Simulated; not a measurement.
## Single-point calculation, with input and output: FeB₂

The run: single-point calculation of FeB₂ (Fd-3m, 6 atoms in the cell). Method and program: DFT PBE, scalar-relativistic, plane waves, PAW, spin-polarised.

The structure was made by swapping elements on the sites of another compound; it need not be a known phase. It belongs to a series of runs on one base structure; here: cubic Laves (C15) type (Fd-3m, No. 227). Figures and captions count atoms from 1; the log counts them from 0 in places.

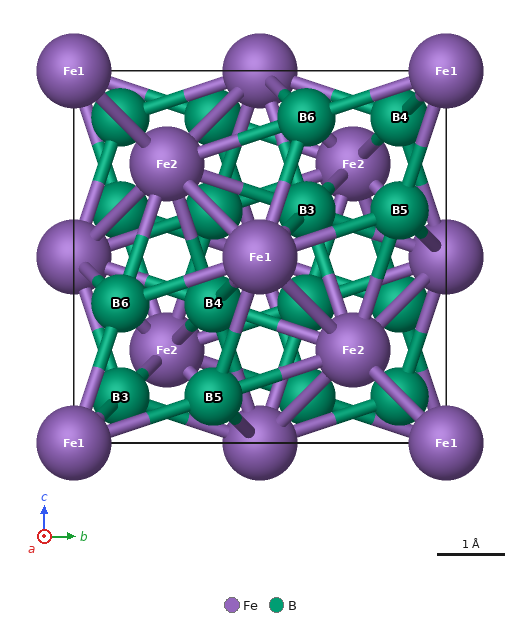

Figure 1. The structure (ball-and-stick view of the cell 4 times as large as that of the calculation, set on its symmetry axes, along the a axis; atoms are numbered from 1 in the order of the input).

## Key numbers

| quantity | value |
| --- | --- |
| outcome | converged |
| space group (tolerance 0.01 Å) | Fd-3m (227) |
| electrons treated | 44 |
| free energy | −9583.3577 eV |
| Fermi energy | 18.103 eV |
| gap on the k-point mesh | none (metallic) |
| net moment of the cell | 1.89 μB |
| integrated absolute moment | 2.27 μB |
| pressure | −15.98 GPa |
| largest force (length of the vector) | under 0.001 eV/Å |
| hardware | 1 thread of Arm Neoverse V1, 24 GiB of memory available, shared host |
| wall time | 5.2 s |
| peak memory | 0.31 GiB |

## Remarks

The cell is under a tension of 16.0 GPa at this level, so it is not at its equilibrium volume.

## Input file
```yaml
crystal:
  lattice:
    - [0.0, 2.7933969218, 2.7933969218]
    - [2.7933969218, 0.0, 2.7933969218]
    - [2.7933969218, 2.7933969218, 0.0]
  atoms:
    - { symbol: Fe, position: [0.0, 0.0, 0.0], spin: 4.0 }
    - { symbol: Fe, position: [0.25, 0.25, 0.25], spin: 4.0 }
    - { symbol: B, position: [0.625, 0.625, 0.625] }
    - { symbol: B, position: [0.125, 0.625, 0.625] }
    - { symbol: B, position: [0.625, 0.625, 0.125] }
    - { symbol: B, position: [0.625, 0.125, 0.625] }
basis:
  ecutwfc: 420
kpoints:
  mp_grid: { grid: [6, 6, 6] }
hamiltonian:
  xc: pbe
scf:
  occupations: { method: gaussian, width: 0.1 }
  lower_state_search: "off"
output:
  forces: true
  stress: true
  eigenvalues: true
  populations: true
magnetization:
  spin_polarized: true
```

Launched with:
```bash
dft run input.yaml --threads 1 --pin off --max-ram 2560MiB --backend cpu --events-out ev --progress --plain --runs-dir out
```

## The program's output
```
Engine: dft, aarch64-unknown-linux-gnu
Pseudopotentials: kind: paw
Pseudopotential: Fe, paw, valence charge 16, recommended cutoff 420 eV (normal), Fe.paw
Pseudopotential: B, paw, valence charge 3, recommended cutoff 420 eV (normal), B.paw
Functional definition: PBE
  parameter kappa = 0.804
  parameter beta = 0.06672455060314922
  exchange = pbe_x(kappa = kappa, mu = beta*pi^2/3)
  correlation = pbe_c(beta = beta)
Crystal: 6 atoms, lattice volume = 43.594 Å³
Basis set: ecut = 420 eV, 869 PW (Γ), exchange–correlation on 54×54×54 points (8 copies of the dense FFT grid, shifted against one another)
Bands: 32, of which v1, the nominal top of the filled ones, is band 22 counted from 1 (21 counted from 0)
Symmetry: 48 space group operations
Space group: Fd-3m (ITA 227), of the structure as read, at distance tolerance 3.5e-5 Å
Magnetic group: BNS 227.128 (UNI 1630), of the structure as read, at distance tolerance 3.5e-5 Å
k-points: 16 of 216
Non-local potential: Fe, projectors of the file, l = 0: 3, l = 1: 2, l = 2: 3, l = 3: 1
Non-local potential: B, projectors of the file, l = 0: 2, l = 1: 2, l = 2: 1
PAW form: soft (Blöchl's): semilocal exchange-correlation on the pseudo side does not see the compensation charge
PAW one-centre angular grid: Fe, 590 points (default); XC on 64 Gauss nodes
PAW one-centre angular grid: B, 110 points (default); XC on 64 Gauss nodes
Initial density: superposition of atomic densities (chi_scale 0.1, normalization cell)
Starting moments: Σ|m| = 8 μB on 2 of 6 sites
Initial wavefunctions: pseudopotential atomic-orbital guess
Functional: x = pbe(κ = 0.804, μ = 0.2195149727645171), c = pbe(β = 0.06672455060314922)
iter 1 solved again at ethr=1.22e-3 eV; its pass at ethr=3.10e-3 eV (dr2=5.37e-1 eV) is discarded
SCF iter   1: F=—  HF=-9581.710565 eV  |F-HF|=—  |Δ(HF+E_count)|=         —  Δρ=1.25e-1 (↑1.25e-1 ↓9.07e-2)  dr2=5.45e-1  dr2_m=4.57e0  M=4.404 μB ∫|m|=5.032 μB  β_m=0.30  ethr=1.22e-3  ⟨swp⟩=1.0  Hψ=5002  notcnv=0
Mixer restart at iter 1: flushing history
preconditioner: auto → Kerker (q_TF=auto, 2.733 Å⁻¹)  [metal: Δε(μ)=0.008 eV  Ē_g=9.916 eV  σ=0.100 eV  W_gap=0.05  n_scr=14 (ndim 8)  ℏωp=29.8 eV  f_vac=0.000  D(μ)=3.81/eV (n_scr^D=58)]
spin=Collinear: Kerker preconditioning applied to the charge; magnetization (m = ρ↑ − ρ↓) channel mixes plain (no charge-response kernel on spin).
spin-set hold released at iteration 1 (the charge has settled, or the pull on large starting moments outlasts its swing): the magnetisation degrees of freedom join the quasi-Newton model from the next iteration; the mixer history was flushed
SCF iter   2: F=—  HF=-9582.145389 eV  |F-HF|=—  |Δ(HF+E_count)|=   4.35e-1  Δρ=9.77e-2 (↑9.77e-2 ↓9.66e-2)  dr2=4.65e-2  dr2_m=3.75e0  M=3.782 μB ∫|m|=4.600 μB  β_m=0.65  ethr=1.22e-3  ⟨swp⟩=2.0  Hψ=1325  notcnv=0
SCF iter   3: F=—  HF=-9583.446012 eV  |F-HF|=—  |Δ(HF+E_count)|=    1.30e0  Δρ=8.53e-2 (↑8.53e-2 ↓1.18e-2)  dr2=2.39e0  dr2_m=7.71e-1  M=2.815 μB ∫|m|=3.688 μB  β_m=0.74  ethr=1.06e-4  ⟨swp⟩=3.2  Hψ=2502  notcnv=0  defer=47
SCF iter   4: F=—  HF=-9583.388393 eV  |F-HF|=—  |Δ(HF+E_count)|=   5.76e-2  Δρ=2.39e-2 (↑2.39e-2 ↓2.34e-2)  dr2=6.08e-1  dr2_m=3.79e-2  M=1.676 μB ∫|m|=2.189 μB  β_m=0.70  ethr=1.06e-4  ⟨swp⟩=3.1  Hψ=2320  notcnv=0  defer=88
SCF iter   5: F=—  HF=-9583.353484 eV  |F-HF|=—  |Δ(HF+E_count)|=   3.49e-2  Δρ=4.00e-3 (↑2.87e-3 ↓4.00e-3)  dr2=4.34e-3  dr2_m=3.22e-3  M=1.908 μB ∫|m|=2.362 μB  β_m=0.85  ethr=1.06e-4  ⟨swp⟩=2.1  Hψ=2055  notcnv=0  defer=87
SCF iter   6: F=—  HF=-9583.357379 eV  |F-HF|=—  |Δ(HF+E_count)|=   3.89e-3  Δρ=1.39e-3 (↑1.39e-3 ↓7.34e-4)  dr2=2.85e-4  dr2_m=3.99e-4  M=1.914 μB ∫|m|=2.320 μB  β_m=0.92  ethr=9.86e-6  ⟨swp⟩=2.4  Hψ=1448  notcnv=0  defer=85
SCF iter   7: F=—  HF=-9583.357688 eV  |F-HF|=—  |Δ(HF+E_count)|=   3.10e-4  Δρ=2.86e-4 (↑2.86e-4 ↓1.83e-4)  dr2=1.79e-5  dr2_m=1.71e-5  M=1.897 μB ∫|m|=2.282 μB  β_m=0.96  ethr=6.47e-7  ⟨swp⟩=2.0  Hψ=1297  notcnv=0  defer=85
SCF iter   8: F=—  HF=-9583.357705 eV  |F-HF|=—  |Δ(HF+E_count)|=   1.71e-5  Δρ=1.24e-4 (↑2.82e-5 ↓1.24e-4)  dr2=3.57e-6  dr2_m=1.98e-6  M=1.894 μB ∫|m|=2.274 μB  β_m=0.98  ethr=4.06e-8  ⟨swp⟩=2.2  Hψ=1326  notcnv=0  defer=85
SCF iter   9: F=—  HF=-9583.357706 eV  |F-HF|=—  |Δ(HF+E_count)|=   4.93e-7  Δρ=3.46e-5 (↑3.46e-5 ↓1.68e-5)  dr2=2.66e-7  dr2_m=2.36e-7  M=1.893 μB ∫|m|=2.272 μB  β_m=0.96  ethr=8.11e-9  ⟨swp⟩=1.7  Hψ=1191  notcnv=0  defer=85
iter 10 met the thresholds in force, and the SCF goes on: an eigenvalue changes by 0.89 meV, over its tolerance of 0.50 meV (output.eigenvalues, Limitations)
SCF iter  10: F=-9583.357706 eV  HF=-9583.357706 eV  |F-HF|=4.76e-8  |Δ(HF+E_count)|=   9.00e-8  Δρ=9.56e-6 (↑9.56e-6 ↓2.66e-6)  dr2=5.69e-8  dr2_m=6.39e-9  M=1.893 μB ∫|m|=2.271 μB  β_m=0.98  ethr=2.27e-10  ⟨swp⟩=7.7  Hψ=3702  notcnv=0
SCF iter  11: F=-9583.357706 eV  HF=-9583.357706 eV  |F-HF|=1.89e-10  |Δ(HF+E_count)|=   2.25e-9  Δρ=7.93e-7 (↑2.70e-7 ↓7.93e-7)  dr2=2.29e-10  dr2_m=9.26e-11  M=1.892 μB ∫|m|=2.271 μB  ethr=1.29e-10  ⟨swp⟩=2.0  Hψ=2475  notcnv=0
SCF 1 converged in 11 iterations: F = -9583.357706 eV  dr2 = 2.29e-10
  greatest PAW one-centre occupation: 1.001 electrons in one spin orbital (limit 2), on the Fe atom at site 1 (counted from 0), in its partial waves of l = 1
```

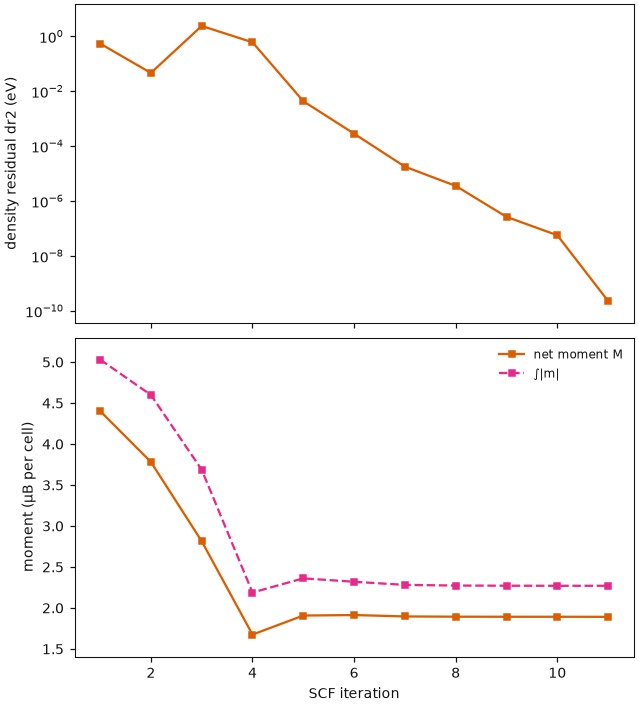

Figure 2. Convergence of the self-consistent field: density residual dr2 and magnetic moment against the SCF iteration. The residual comes down, with one marked jump up, by a factor of about 50, at step 3. The net moment goes from 4.4 to 1.9 μB per cell.

```
SCF converged after 11 iterations
an eigenvalue changed by more than its tolerance at an iteration that met the thresholds in force, so the SCF went on 1 time: the last check found none over its tolerance
Magnetization: 1.8924 μB (22.9462 up, 21.0538 down)
Absolute magnetization: 2.2710 μB (∫|ρ↑−ρ↓|, with the PAW one-centre terms)
Spin contamination: 0.0443 ħ² per cell (⟨S²⟩ above its minimum at these occupations)
Per-site moments (μB) at R_I (Å): [(1.0157570148720811, 0.9554169776398856), (1.015757014872081, 0.9554169776398854), (-0.02901479941251788, 0.8147823362045432), (-0.029014799412517847, 0.8147823362045432), (-0.02901479941251797, 0.8147823362045432), (-0.029014799412517608, 0.8147823362045432)]
Free energy (F): -9583.357706 eV
Harris-Foulkes:  -9583.357706 eV  (|F-HF|=1.89e-10)
Internal energy: -9583.343822 eV  (E = F + TS)
E sigma→0 (E₀):  -9583.350764 eV
Entropy (-TS):   -0.013884 eV (-2.314 meV/atom)
Fermi energy:    18.103381 eV
--- Per-component energies (eV) ---
  E_band       = -341.228666
  E_kinetic    = 905.481385
  E_local      = -5100.867284  (includes V_loc(G=0)·N_el)
  E_nonlocal   = 475.056558
  E_hartree    = 2222.581499
  E_xc         = -367.397309
  E_vxc        = -460.782633  (∫ρ·V_xc dr)
  E_paw        = -3044.750463  (= ΣΔE_a)
  E_vpaw       = -605.282598  (= ΣTr[D̂ρ^β])
  E_aug_tail   = 0.001584  (compensation charges beyond the density's cutoff)
  E_ewald      = -4673.449791
  E_smearing   = -0.013884  (= −TS)
  E_closure    = -0.000000  (closes the sum)
  Σ components = -9583.357706   (vs F -9583.357706, Δ=0.00e0)
--- Forces (eV/Å), atoms counted from 1 ---
  atom   1  Fe    -0.00000000    -0.00000000     0.00000000
  atom   2  Fe    -0.00000000     0.00000000     0.00000000
  atom   3  B      0.00000000    -0.00000000     0.00000000
  atom   4  B      0.00000000     0.00000000     0.00000000
  atom   5  B     -0.00000000     0.00000000     0.00000000
  atom   6  B     -0.00000000     0.00000000     0.00000000
  max |Σ_I F_I| component: 4.63e-17 eV/Å
--- Stress (GPa, compression-positive) ---
      -15.977308      -0.000000       0.000000
       -0.000000     -15.977308       0.000000
        0.000000       0.000000     -15.977308
  P = ⅓ Tr σ = -15.9773 GPa (-159.773 kbar)
--- Band table (eV; the first three rows and the last of 32) ---
  k-point 0 ↑: bands = ["-69.7348", "-69.6473", "-35.8946", "-35.8946", "-35.8946", "-35.7137", "-35.7137", "-35.7137", "1.7681", "9.0191", "11.2418", "11.2418", "11.2418", "11.9811", "11.9811", "13.0934", "13.0934", "13.0934", "17.2326", "17.2326", "18.9178", "18.9178", "18.9178", "19.1186", "19.1186", "19.1186", "20.2762", "21.3616", "21.3616", "24.0622", "24.0622", "24.0622"]
  k-point 1 ↑: bands = ["-69.7305", "-69.6516", "-35.9001", "-35.9001", "-35.8939", "-35.7156", "-35.7084", "-35.7084", "2.0894", "8.3492", "10.4893", "11.1666", "11.1666", "11.8656", "11.8656", "13.5512", "13.5512", "14.0198", "17.1774", "17.1774", "18.0629", "18.7915", "18.7915", "19.1567", "19.1567", "19.3675", "20.4564", "20.4564", "21.4394", "24.5133", "25.7000", "25.7000"]
  k-point 2 ↑: bands = ["-69.7199", "-69.6621", "-35.9103", "-35.9103", "-35.8926", "-35.7193", "-35.6985", "-35.6985", "2.9892", "6.6875", "9.9910", "10.8474", "10.8474", "12.1899", "12.1899", "14.0980", "14.0980", "14.8239", "16.9419", "16.9419", "17.0989", "17.9566", "17.9566", "19.4521", "19.4521", "20.0226", "20.5651", "20.5651", "23.3876", "24.8795", "24.8795", "26.1545"]
  k-point 15 ↓: bands = ["-68.4981", "-68.4981", "-34.7808", "-34.7808", "-34.6450", "-34.6450", "-34.5071", "-34.5071", "5.0573", "5.0573", "8.8047", "8.8047", "12.3637", "12.3637", "14.4050", "14.4050", "15.6942", "15.6942", "16.4632", "16.4632", "17.4948", "17.4948", "18.8569", "18.8569", "21.0644", "21.0644", "22.7745", "22.7745", "23.8549", "23.8549", "27.0511", "27.0511"]
--- Löwdin populations: 6 sites ---
  site symbol       q [e]    m [muB]
     0     Fe     15.4217     1.0346
     1     Fe     15.4217     1.0346
     2      B      3.2297    -0.0418
     3      B      3.2297    -0.0418
     4      B      3.2297    -0.0418
     5      B      3.2297    -0.0418
  spilling = 0.005404 (of n_electrons = 44.000000)
```

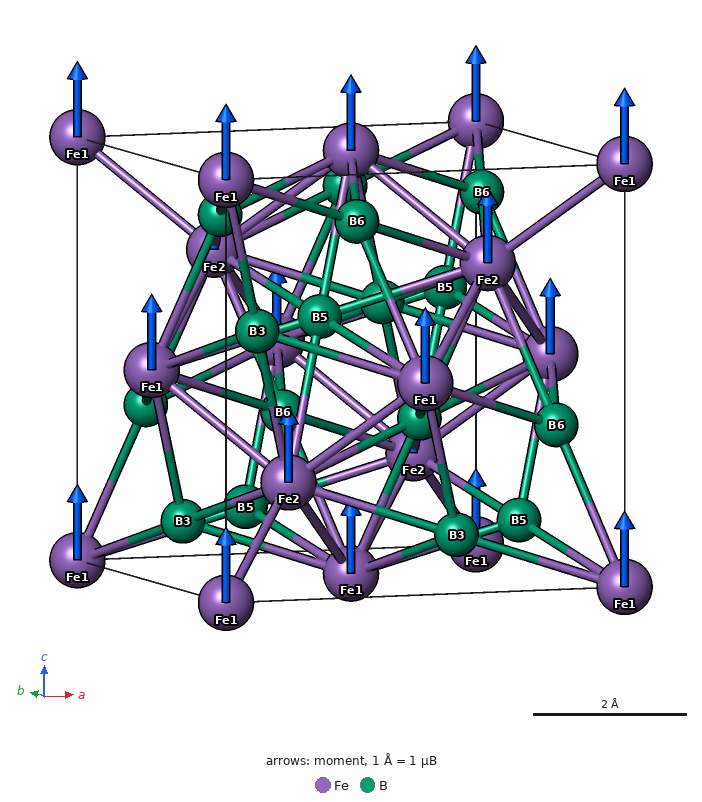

Figure 3. Magnetic moments of the sites as blue arrows (ball-and-stick view of the cell 4 times as large as that of the calculation, set on its symmetry axes, seen slightly off an axis; atoms are numbered from 1 in the order of the input); small moments hardly show. The run is collinear, so the axis drawn is arbitrary. Site moments: Fe1, Fe2 (1.02 μB). They are counted near the atoms and needn't add up to the moment of the cell.

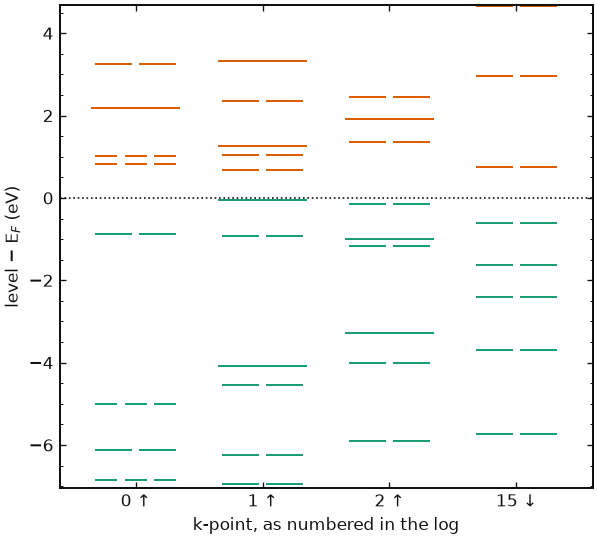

Figure 4. Kohn–Sham levels near the Fermi level (dotted) at the few k-points that the log prints; levels within 0.02 eV of each other stand side by side. The system is metallic on the full mesh.
